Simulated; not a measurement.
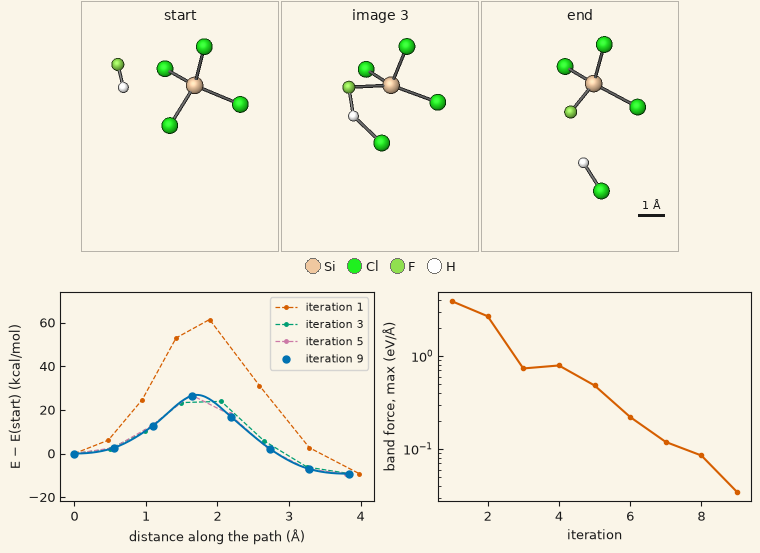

A search for the minimum-energy path of SiHCl₄F, made up of SiCl₄ and HF by the nudged elastic band. Images are numbered from 0 (start) to 7 (end). The plot follows the band through its iterations. Style: ball-and-stick. Shown at a tilt.

All numbers below come from RKS PBE0-D4/def2-SVP. Run with 6 movable images; no climbing image; force threshold 0.05 eV/Å; iteration limit 60; starting path through a guess of the saddle point.

Question: Judge this run.

Answer: The run is converged, with reservations. The band converged in 9 iterations. The largest component of the band force went from 3.9 to 0.034 eV/Å. No image climbed, so unless symmetry puts the highest image on the saddle point, the true maximum along this path can be higher. The first iteration put the highest image at 61.4 kcal/mol. Forward barrier 26.5 kcal/mol, backward barrier 35.8 kcal/mol, with image 3 at the top; the reaction energy is −9.3 kcal/mol.

Limits of the set-up: the start holds two separate molecules, 2.4 Å apart at their closest, whose relative position is a soft coordinate.

Run time: the PBE0-D4/def2-SVP path search behind this (7 atoms in its input) took 88 s on 4 threads of Arm Neoverse V2, with a peak memory of 0.29 GiB. Launch command: `dft run input.yaml --threads 4 --pin off --max-ram 5120MiB --backend cpu --events-out ev --progress --plain --runs-dir out`. The host was shared, so the time is rough. The program was a development build.
